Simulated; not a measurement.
```xyz
4
charge 0, multiplicity 1
Cl   -1.9526    0.0300   -0.5372
Al    0.2649    0.1980    0.0178
I     1.3934   -1.8448    0.7385
H     0.9484    1.6006   -0.0894
```

Geometry: relaxed with PBE0-D4/def2-TZVP with one coordinate held away from its value at the minimum.

What structure does this define?

The molecule is AlClHI. As SMILES it reads `[Cl][AlH][I]`. All atoms lie on one plane. Coordination: 1 Al trigonal planar.

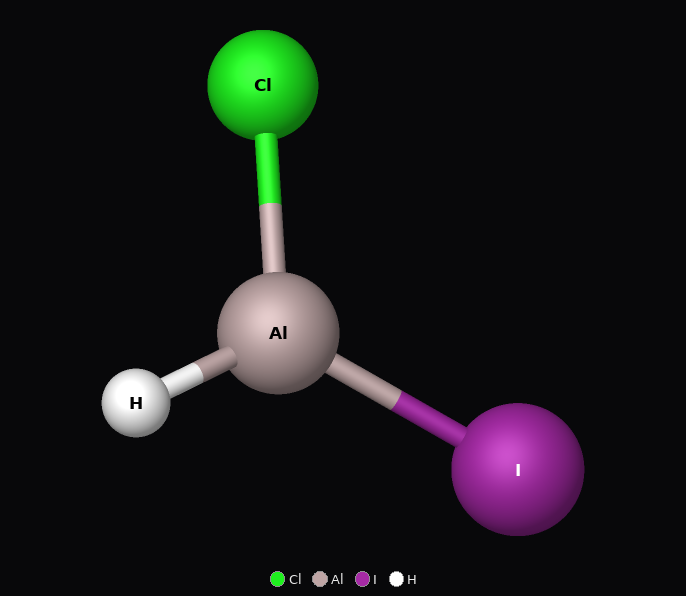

Figure made from data computed with an electronic-structure code.

Run time: the run behind this (4 atoms in its input) took 1 s of wall time on 2 threads (processor not recorded). The program was a development build.
